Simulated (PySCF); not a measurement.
# PbS (SMILES [S][Pb]) at PBE0/def2-TZVPP (core potential)

What is the energy change on altering one bond length of PbS at PBE0/def2-TZVPP (core potential)? Input form: a Python script.

The calculation is run with PySCF 2.14.0.

1 further run of the same task is left out (set aside as unsound or not needed). Runs told in other sessions of the task aren't counted.

### 1 The system as given

The species is PbS (2 atoms), meant as a singlet with charge 0. SMILES: `[S][Pb]`. Geometry: the measured bond length.

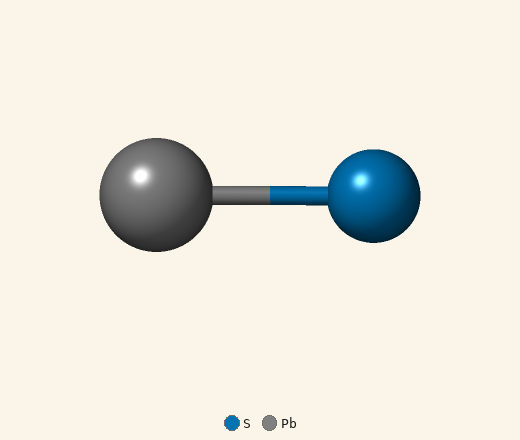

The structure, seen from a chosen angle (sulfur blue, lead grey).

### 2 A single-point energy at PBE0/def2-TZVPP (core potential)

The input, run.py:

```python
from pyscf import gto, dft

mol = gto.M(
    atom='S 0.000000 0.000000 0.000000; Pb 0.000000 0.000000 2.286863',
    ecp={'Pb': 'def2-svp'},
    basis='def2-tzvpp',
    spin=0,
    max_memory=1860,
    verbose=3,
)

myscf = dft.RKS(mol, xc='pbe0')
myscf.grids.level = 5
myscf.conv_tol = 1e-10
myscf.kernel()
if not myscf.converged:
    myscf = myscf.newton().run(myscf.mo_coeff, myscf.mo_occ)

e_final = myscf.e_tot
print('E(%s) = %.9f' % ('PBE0', e_final))
```

Run with:

```
$ OMP_NUM_THREADS=1 python run.py
```

Log:

```text
converged SCF energy = -590.980276047986
E(PBE0) = -590.980276048
```

It took 9 s on 1 thread of Arm Neoverse V1, shared host; peak memory 0.43 GiB.

### 3 The distorted shape

The input, input.xyz:

```xyz
2
PbS
S      0.000000     0.000000    -0.343037
Pb     0.000000     0.000000     2.286863
```

The input, job.py:

```python
from pyscf import gto, dft

molecule = gto.Mole()
molecule.atom = 'input.xyz'
molecule.ecp = {'Pb': 'def2-svp'}
molecule.basis = 'def2-tzvpp'
molecule.charge = 0
molecule.spin = 0
molecule.verbose = 3
molecule.max_memory = 1860
molecule.build()

ks = dft.RKS(molecule, xc='pbe0')
ks.grids.level = 5
ks.conv_tol = 1e-10
ks.kernel()
if not ks.converged:
    ks = ks.newton().run(ks.mo_coeff, ks.mo_occ)

etot = ks.e_tot
print('Final energy', etot)
```

Run with:

```
$ OMP_NUM_THREADS=1 python job.py
```

Log:

```text
converged SCF energy = -590.949938921594
Final energy -590.9499389215938
```

Wall time 9 s (1 thread of Arm Neoverse V1, shared host); peak memory 0.43 GiB.

### 4 Results

At PBE0/def2-TZVPP (core potential):

| quantity | value |
| --- | --- |
| first shape: total energy | -590.98028 Eh |
| first shape: dipole moment | 4.18 D |
| first shape: HOMO energy | -6.98 eV |
| first shape: LUMO energy | -2.42 eV |
| first shape: HOMO–LUMO gap | 4.56 eV |
| distorted shape: total energy | -590.94994 Eh |
| distorted shape: dipole moment | 5.78 D |
| distorted shape: HOMO energy | -6.32 eV |
| distorted shape: LUMO energy | -3.01 eV |
| distorted shape: HOMO–LUMO gap | 3.30 eV |
| energy change with the S1–Pb2 bond stretched from 2.287 to 2.630 Å | 0.826 eV |

**Reading.** With the S1–Pb2 bond stretched from 2.287 to 2.630 Å the energy rises by 0.83 eV (19.0 kcal/mol). The first shape isn't relaxed at this level, so the change isn't measured from a minimum.
